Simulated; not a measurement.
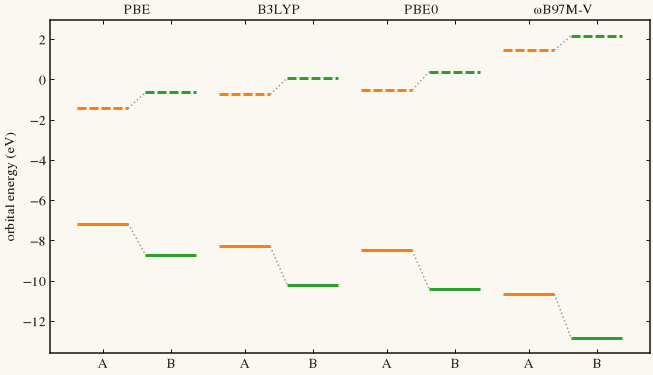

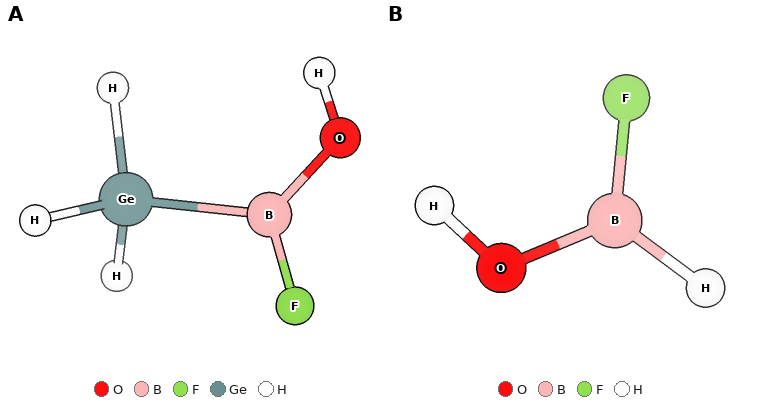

One change: A, BGeH₄OF (SMILES O[B](F)[GeH3]), becomes B, BH₂OF (SMILES OBF). GeH₃ on B is replaced by H. HOMO (solid) and LUMO (dashed) computed in def2-TZVPP at PBE0-D4/def2-TZVP geometries, both minima by their frequencies, gas phase. Empty levels above zero depend strongly on the basis.

What does the change do to HOMO and LUMO?

PBE: the HOMO falls by 1.54 eV, the LUMO rises by 0.79 eV, and the separation goes from 5.73 to 8.06 eV. B3LYP: the HOMO falls by 1.92 eV, the LUMO rises by 0.82 eV, and the separation goes from 7.55 to 10.29 eV. PBE0: the HOMO falls by 1.93 eV, the LUMO rises by 0.90 eV, and the separation goes from 7.97 to 10.81 eV. ωB97M-V: the HOMO falls by 2.18 eV, the LUMO rises by 0.73 eV, and the separation goes from 12.13 to 15.03 eV.

Do the functionals agree on the effect?

They agree on the direction for both levels; the HOMO shift lies between −2.18 and −1.54 eV and the LUMO shift between 0.73 and 0.90 eV, while the separations themselves differ by up to 7.0 eV between functionals.
